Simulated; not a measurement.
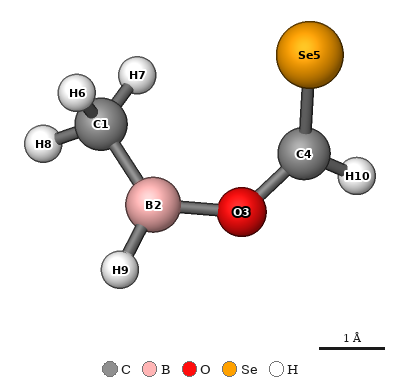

C2H5BOSe, before the relaxation. Style: ball-and-stick. Shown face on.

The start comes from PBE-D4/def2-SVP.

These are results of an electronic-structure code, RKS PBE0-D4/def2-TZVP, not measurements.

Input
```yaml
crystal:
  periodic: [false, false, false]
  atoms:
    - {symbol: C, position_ang: [-1.249410, -0.472587, 0.348039]}
    - {symbol: B, position_ang: [0.064979, 0.069581, 0.989197]}
    - {symbol: O, position_ang: [1.267340, 0.222304, 0.304370]}
    - {symbol: C, position_ang: [1.548894, 0.357841, -0.995611]}
    - {symbol: Se, position_ang: [0.625936, 1.287732, -2.197135]}
    - {symbol: H, position_ang: [-1.963968, 0.378606, 0.277087]}
    - {symbol: H, position_ang: [-1.146573, -0.899666, -0.667359]}
    - {symbol: H, position_ang: [-1.730793, -1.209546, 1.024648]}
    - {symbol: H, position_ang: [0.160408, 0.356517, 2.168186]}
    - {symbol: H, position_ang: [2.506387, -0.141983, -1.248522]}
basis:
  gaussian: {orbitals: def2-TZVP}
hamiltonian: {xc: pbe0, dispersion: d4}
relax: {f_tol: 0.005, max_steps: 150}
```

Command:
```bash
dft run in.yaml --threads 4 --pin off --events-out ev --progress --plain --max-ram 10444MiB
```

Where does the relaxation end?

Over 6 accepted moves (7 points after the start) the energy falls by 0.044 eV. Largest force component: 0.58 eV/Å at the start, 0.0035 eV/Å at the end. The line search rejected the trial step at point 2 of the run, counted from 0. The largest move after the best rigid fit is that of Se5, 0.049 Å. By element the largest moves are Se 0.049 Å, H 0.046 Å, C 0.029 Å, O 0.010 Å, B 0.010 Å. Near-neighbour distances that change, for instance: B2–H9 1.217 → 1.196 Å, C4–Se5 1.778 → 1.757 Å, C1–H6 1.114 → 1.097 Å, C1–H7 1.106 → 1.090 Å. Cost: 34 s on 4 threads of Intel Xeon Platinum 8175M @ 2.50GHz (shared host).

Step by step:

```csv
step,"E − E(0), eV","largest force component, eV/Å",note
0,0.0000,0.5798,
1,-0.0404,0.1554,
2,-0.0403,0.2501,rejected
3,-0.0440,0.0608,
4,-0.0440,0.0684,
5,-0.0444,0.0190,
6,-0.0444,0.0093,
7,-0.0444,0.0035,
```

The structure at the end:

```xyz
10

C    -1.2342   -0.4599    0.3382
B     0.0695    0.0763    0.9832
O     1.2712    0.2228    0.3138
C     1.5276    0.3499   -0.9774
Se    0.6041    1.2629   -2.1615
H    -1.9458    0.3717    0.2606
H    -1.1220   -0.8852   -0.6592
H    -1.7032   -1.1912    1.0036
H     0.1551    0.3461    2.1451
H     2.4609   -0.1447   -1.2436
```
